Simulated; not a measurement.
# KCaF3 (model cell, started as cubic perovskite with Ca in the octahedra): a soft mode frozen in, part 3 of 3

Which phase does KCaF3 (model cell, started as cubic perovskite with Ca in the octahedra) fall into along its unstable mode, and how much energy does it gain?

DFT LDA, scalar-relativistic, plane waves, PAW.

So far. Step 5 (Energy along the mode, all amplitudes (two of the runs …): The lowest of the steps tried is at 0.45 Å, 28.6 meV/atom below the parent; the bottom of the well need not coincide with a step. Step 7 (The new phase in its own primitive cell): The largest force component left is 0.056 meV/Å and the pressure is -0.003 GPa, within the tolerances set. The cell now holds 15.54 Å³/atom. The relaxed cell has a = 6.090, c = 14.515 Å (conventional setting).

The structure was built from a prototype and need not be the compound's stable phase.

### Step 8. Modes of the new phase, k-mesh 6×6×6

A relaxed structure may still be a saddle point, so its zone-centre modes are computed. The response to a homogeneous field gives the Born charges and the dielectric tensor.

Input file input.yaml:

```yaml
crystal:
  lattice:
    - [3.0449341154, 1.7579935312, 4.8382273546]
    - [-3.0449341154, 1.7579935312, 4.8382273546]
    - [0.0, -3.5159870624, 4.8382273546]
  atoms:
    - { symbol: K, position: [0.75, 0.75, 0.75] }
    - { symbol: K, position: [0.25, 0.25, 0.25] }
    - { symbol: Ca, position: [0.5, 0.5, 0.5] }
    - { symbol: Ca, position: [0.0, 0.0, 0.0] }
    - { symbol: F, position: [0.8305480778, 0.25, 0.6694519222] }
    - { symbol: F, position: [0.1694519222, 0.75, 0.3305480778] }
    - { symbol: F, position: [0.6694519222, 0.8305480778, 0.25] }
    - { symbol: F, position: [0.3305480778, 0.1694519222, 0.75] }
    - { symbol: F, position: [0.25, 0.6694519222, 0.8305480778] }
    - { symbol: F, position: [0.75, 0.3305480778, 0.1694519222] }
kpoints:
  mp_grid: { grid: [6, 6, 6] }
hamiltonian:
  xc: lda
scf:
  occupations: { method: fixed }
output:
  eigenvalues: true
phonons:
  method: dfpt
  dielectric: true
  rigid_motions: translations
```

On the command line:

```console
> dft run input.yaml --threads 4 --pin off --max-ram 14336MiB --backend cpu --events-out ev --progress --plain --runs-dir out
```

Numbers of over 12 decimals in the logs are rounded to 6 here.

The log of the run:

```text
[...]
Crystal: 10 atoms, lattice volume = 155.393 Å³
Basis set: ecut = 420 eV, 3023 PW (Γ), exchange–correlation on 80×80×80 points (8 copies of the dense FFT grid, shifted against one another)
Bands: 50, of which v1, the nominal top of the filled ones, is band 40 counted from 1 (39 counted from 0)
Symmetry: 12 space group operations
k-points: 112 of 216 (irreducible under 1 space group operation, time reversal used)
[...]
SCF iter   1: F=—  HF=-11318.686036 eV  |F-HF|=—  |Δ(HF+E_count)|=         —  Δρ=1.78e-2  dr2=3.59e-1  ethr=1.77e-3  ⟨swp⟩=6.0  Hψ=22797  notcnv=0  defer=743
[...]
SCF iter   8: F=-11318.584245 eV  HF=-11318.584245 eV  |F-HF|=2.73e-11  |Δ(HF+E_count)|=  1.42e-10  Δρ=1.87e-7  dr2=5.43e-11  ethr=1.00e-12  ⟨swp⟩=16.0  Hψ=39957  notcnv=0
SCF 1 converged in 8 iterations: F = -11318.584245 eV  dr2 = 5.43e-11
[...]
NSCF: frozen V_eff on 6 k-points
DFPT response loops at Γ: preconditioner auto → none (the input reference at scf.mixing.eps_inf says where Resta's filter doesn't serve); β = 0.50; Broyden in place of MSR1
SCF converged after 8 iterations
Free energy (F): -11318.584245 eV
[...]
Internal energy: -11318.584245 eV  (E = F + TS)
E sigma→0 (E₀):  -11318.584245 eV
Fermi energy:    1.690585 eV
[...]
--- Band table (eV; the first three rows and the last of 112) ---
  k-point 0: bands = [... 36 lower, 1.5901, 1.5937, 1.5937, 1.6906, 8.4425, 10.9286, 10.9373, 10.9373, ... 6 higher]
  k-point 1: bands = [... 36 lower, 1.5667, 1.5815, 1.6126, 1.6501, 8.7370, 10.9852, 11.0046, 11.0242, ... 6 higher]
  k-point 2: bands = [... 36 lower, 1.4997, 1.5660, 1.6085, 1.6173, 9.4945, 11.1294, 11.1338, 11.2495, ... 6 higher]
  k-point 111: bands = [... 36 lower, 1.4110, 1.4110, 1.4110, 1.4110, 10.7326, 10.7326, 11.2747, 11.2747, ... 6 higher]
--- Phonons (Γ-DFPT): 6 representative perturbations + reference, on 112 of 216 k-points (Σ response iterations 22) ---
  k mesh reduced under 1 symmetry operation, with k and −k counted as one. Each operation leaves every solved perturbation unchanged. A smaller set is not considered because the run solves the response to a homogeneous field
  ASR residual: 1.694e-4 → 0.000e0 eV/Å²; symmetrization residual: 1.572e-5 eV/Å²
  ASR residual per site (eV/Å²): 1.17e-4 1.17e-4 1.69e-4 1.69e-4 2.34e-5 2.34e-5 3.17e-5 3.17e-5 2.34e-5 2.34e-5
  Γ frequencies (cm⁻¹): -54.88 -54.88 -54.31 0.00 0.00 0.00 25.62 33.39 33.39 157.21 157.21 170.45 170.45 171.35 173.95 188.63 190.36 200.68 200.68 232.81 232.81 303.71 317.29 317.29 380.46 380.46 412.78 423.38 423.38 475.41
  ε∞ (high-frequency dielectric tensor):
        2.183464    -0.000000     0.000000
       -0.000000     2.183464     0.000000
        0.000000     0.000000     2.142841
  softest optical mode at Γ: -54.88 cm⁻¹; the repairs (sum rule, projections) moved no ω² at Γ by more than (2.83 cm⁻¹)²
  Born effective charges Z* (e; rows j = field, columns β = displacement):
    site 0:
         1.20403   -0.00000    0.00000
        -0.00000    1.20403    0.00000
         0.00000    0.00000    1.11367
    site 1:
         1.20403   -0.00000    0.00000
        -0.00000    1.20403    0.00000
         0.00000    0.00000    1.11367
    site 2:
         2.38517    0.05195   -0.00000
        -0.05195    2.38517    0.00000
         0.00000    0.00000    2.27537
    site 3:
         2.38517   -0.05195    0.00000
         0.05195    2.38517    0.00000
         0.00000    0.00000    2.27537
    site 4:
        -1.29760    0.17528   -0.28432
         0.17528   -1.09520    0.16415
        -0.29062    0.16779   -1.12968
    site 5:
        -1.29760    0.17528   -0.28432
         0.17528   -1.09520    0.16415
        -0.29062    0.16779   -1.12968
    site 6:
        -0.99400    0.00000   -0.00000
        -0.00000   -1.39880   -0.32830
         0.00000   -0.33558   -1.12968
    site 7:
        -0.99400    0.00000   -0.00000
        -0.00000   -1.39880   -0.32830
         0.00000   -0.33558   -1.12968
    site 8:
        -1.29760   -0.17528    0.28432
        -0.17528   -1.09520    0.16415
         0.29062    0.16779   -1.12968
    site 9:
        -1.29760   -0.17528    0.28432
        -0.17528   -1.09520    0.16415
         0.29062    0.16779   -1.12968
  Z* charge neutrality: 6.343e-6 e pre-enforcement
  k-mesh period / interband length: 35.9 Å / 0.88 Å = 40.60 at k = (0.0000, 0.0000, 0.0000), direct gap 6.752 eV — 14 or more, which is no proof of convergence
  optical modes at Γ without the LO–TO term, one row a degenerate level:
      ω (cm⁻¹)  modes    IR ((D/Å)²/amu)
        -54.88      2             0.0000
        -54.31      1             5.1950
         25.62      1             0.0000
         33.39      2             1.9920
        157.21      2             0.0000
        170.45      2             0.5769
        171.35      1             1.4572
[...]
optical modes at Γ + LO–TO along q̂ = [1.0000, 0.0000, 0.0000]:
      ω (cm⁻¹)  modes    IR ((D/Å)²/amu)
[...]
optical modes at Γ + LO–TO along q̂ = [0.0000, 1.0000, 0.0000]:
      ω (cm⁻¹)  modes    IR ((D/Å)²/amu)
[...]
optical modes at Γ + LO–TO along q̂ = [0.0000, 0.0000, 1.0000]:
      ω (cm⁻¹)  modes    IR ((D/Å)²/amu)
[...]
173.95      1             0.0000
        188.63      1             0.0000
        190.36      1             0.0000
        200.68      2            11.8111
        203.04      1             1.7830
        232.81      2             0.0000
        303.71      1             0.0000
        317.29      2             2.6263
        380.46      2             0.0000
        423.38      2            21.7619
        475.41      1             0.0000
        504.49      1            14.8056
```

It took 5 min on 4 threads of Arm Neoverse V1, shared host; peak memory 3.3 GiB; 20 min of CPU time.

Numbers from this step:

| Quantity | Value |
| --- | --- |
| sum-rule residual before enforcement | 1.69e-4 eV/Å² |
| miss of the charge sum rule | 6.34e-6 e |
| point group | -3m |
| highest optical mode at the zone centre (no LO-TO term) | 475.4 cm⁻¹ |
| lowest optical zone-centre mode | -54.88 cm⁻¹ |
| mean high-frequency dielectric constant | 2.170 |
| largest Born charge (third of the trace) | 2.349 e |
| top of the zone-centre spectrum with the field | 519.1 cm⁻¹ |

Without the LO-TO term. Patterns of degenerate modes are one choice out of their space. The modes at Γ (shares of kinetic energy by element, %) (negative means imaginary):

```
mode  frequency (cm⁻¹)  symmetry  K %  Ca %  F %
   1             -54.9        Eg   12     0   88
   2             -54.9        Eg   12     0   88
   3             -54.3       A2u   56     0   44
   4               0.0  acoustic   29    29   42
   5               0.0  acoustic   29    29   42
   6               0.0  acoustic   29    29   42
   7              25.6       A2g   86     0   14
   8              33.4        Eu   13     1   87
   9              33.4        Eu   13     1   87
  10             157.2        Eg   87     0   13
  11             157.2        Eg   87     0   13
  12             170.4        Eu   53    25   23
  13             170.4        Eu   53    25   22
  14             171.3       A2u   15    42   43
  15             173.9       A1g    0     0  100
  16             188.6       A2g   14     0   86
  17             190.4       A1u    0     8   92
  18             200.7        Eu    6    24   70
  19             200.7        Eu    6    24   70
  20             232.8        Eg    1     0   99
  21             232.8        Eg    1     0   99
  22             303.7       A1u    0    92    8
  23             317.3        Eu    0    93    7
  24             317.3        Eu    0    93    7
  25             380.5        Eg    0     0  100
  26             380.5        Eg    0     0  100
  27             412.8       A2u    0    29   71
  28             423.4        Eu    0    28   72
  29             423.4        Eu    0    28   72
  30             475.4       A2g    0     0  100
```

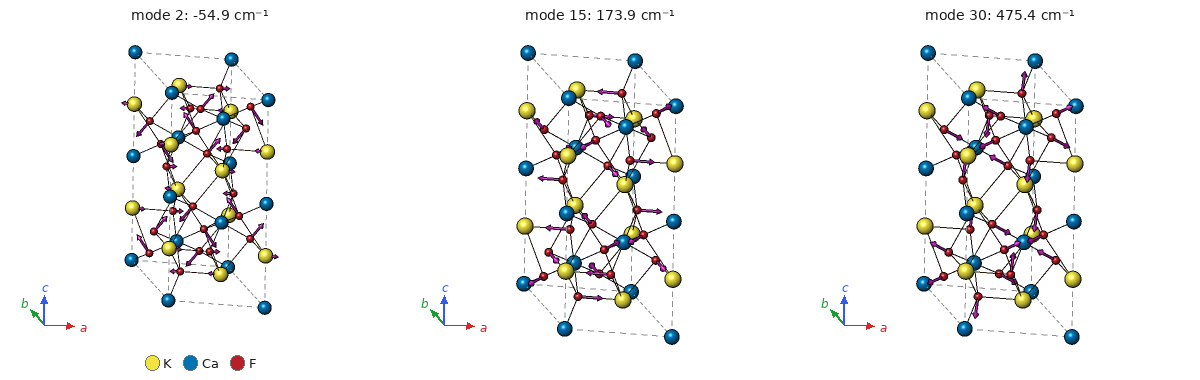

Displacement patterns of modes 2, 15 and 30 at Γ; arrows are exaggerated. Bonds to atoms that aren't drawn are left out. Some periodic images of atoms are drawn too.

Optical modes at the zone centre, without and with the macroscopic field of the longitudinal modes; each column is sorted by frequency, so a row need not hold one and the same mode. Modes with and without the field, by row:

```
rank among optical modes  no field (cm⁻¹)  q along (1, 0, 0) (cm⁻¹)  q along (0, 0, 1) (cm⁻¹)
                       1            -54.9                     -54.9                     -54.9
                       2            -54.9                     -54.9                     -54.9
                       3            -54.3                     -54.3                      25.6
                       4             25.6                      25.6                      33.4
                       5             33.4                      33.4                      33.4
                       6             33.4                      59.7                     115.9
                       7            157.2                     157.2                     157.2
                       8            157.2                     157.2                     157.2
                       9            170.4                     170.4                     170.4
                      10            170.4                     171.3                     170.4
                      11            171.3                     171.6                     173.9
                      12            173.9                     173.9                     188.6
                      13            188.6                     188.6                     190.4
                      14            190.4                     190.4                     200.7
                      15            200.7                     200.7                     200.7
                      16            200.7                     232.8                       203
                      17            232.8                     232.8                     232.8
                      18            232.8                     250.6                     232.8
                      19            303.7                     303.7                     303.7
                      20            317.3                     317.3                     317.3
                      21            317.3                     327.1                     317.3
                      22            380.5                     380.5                     380.5
                      23            380.5                     380.5                     380.5
                      24            412.8                     412.8                     423.4
                      25            423.4                     423.4                     423.4
                      26            423.4                     475.4                     475.4
                      27            475.4                     519.1                     504.5
```

Born charge (rows field, columns displacement) (e), principal values of the symmetric part by kind of site:

```
atom  atoms with these values    low  middle   high   mean
  K1                        2   1.11    1.20   1.20   1.17
 Ca3                        2   2.28    2.39   2.39   2.35
  F5                        6  -1.62   -0.99  -0.91  -1.17
```

In full for Ca3:

```
 2.39  0.05  0.00
-0.05  2.39  0.00
 0.00  0.00  2.28
```

High-frequency dielectric tensor:

```
2.18 0.00 0.00
0.00 2.18 0.00
0.00 0.00 2.14
```

Transverse modes; imaginary modes are left out. Infrared lines, with heights relative to the strongest:

```
position (cm⁻¹)  relative intensity
             26                 0.0
             33                 9.2
            157                 0.0
            170                 2.7
            171                 6.7
            174                 0.0
            189                 0.0
            190                 0.0
            201                  54
            233                 0.0
            304                 0.0
            317                  12
            380                 0.0
            413                  50
            423                 100
            475                 0.0
```

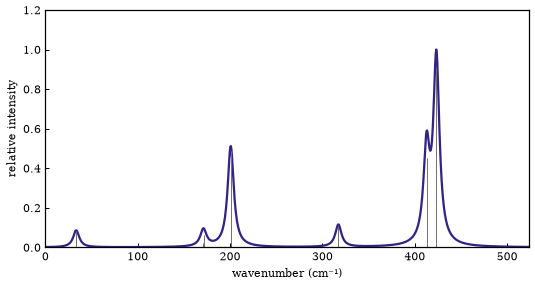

The infrared spectrum, broadened with Lorentzians of width 8 cm⁻¹; bars mark the lines.

Before it was imposed, the acoustic sum rule was missed by 1.7e-4 eV/Å² and the charge sum rule by 6.3e-6 e. Small misses are needed for a sound result but don't prove that mesh and cutoff are converged. The lowest optical mode is imaginary, 54.9i cm⁻¹, so the energy falls along it.

### Step 9. Outcome

| Item | Value |
| --- | --- |
| unstable mode of the parent | q = (-0.5, -0.5, -0.5), 113i cm⁻¹ |
| depth at the lowest point sampled | 28.6 meV/atom |
| largest atomic shift at that point | 0.45 Å |
| space group reached (within 0.01 Å) | R-3c |
| energy gained over the parent (first relaxation, on the mesh of the frozen mode) | 33.0 meV/atom |
| volume per atom, phase reached | 15.5 Å³ |
| gap on the k-mesh, phase reached | 6.75 eV |
| lowest optical zone-centre mode, phase reached | -54.9 cm⁻¹ |
| highest optical mode at the zone centre (no LO-TO term), phase reached | 475 cm⁻¹ |

Along this mode the structure falls into R-3c, 33.0 meV/atom below the parent. At the parent's cell the well is 28.64 meV/atom deep on the steps tried, with its lowest point at a shift of 0.45 Å. Relaxing atoms and cell changes the gain by +4.34 meV/atom against the lowest step (energies at zero smearing). The new phase still has an imaginary mode at the zone centre of its cell, so it is a saddle point on the way to a lower structure. Of the 5 patterns followed to their end from this parent, this one ends 4.02 meV/atom above the lowest, Imma. Another end point lies within 1 meV/atom; how such a difference moves with mesh and cutoff was not tested. Each path keeps the symmetry of its pattern, so a lower phase may lie along a pattern not tried. The starting cell was built on a prototype and not taken from a measurement, so the phase need not exist.

[Logs are printed without paths, hosts, clocks, repeated set-up lines and the standing remarks that a program may print on its own settings, such as how far it seeks lower states.]

[Hosts, paths, dates, database ids (printed as entryN), source tags and the programs' standing remarks are cut or masked in the printed files.]
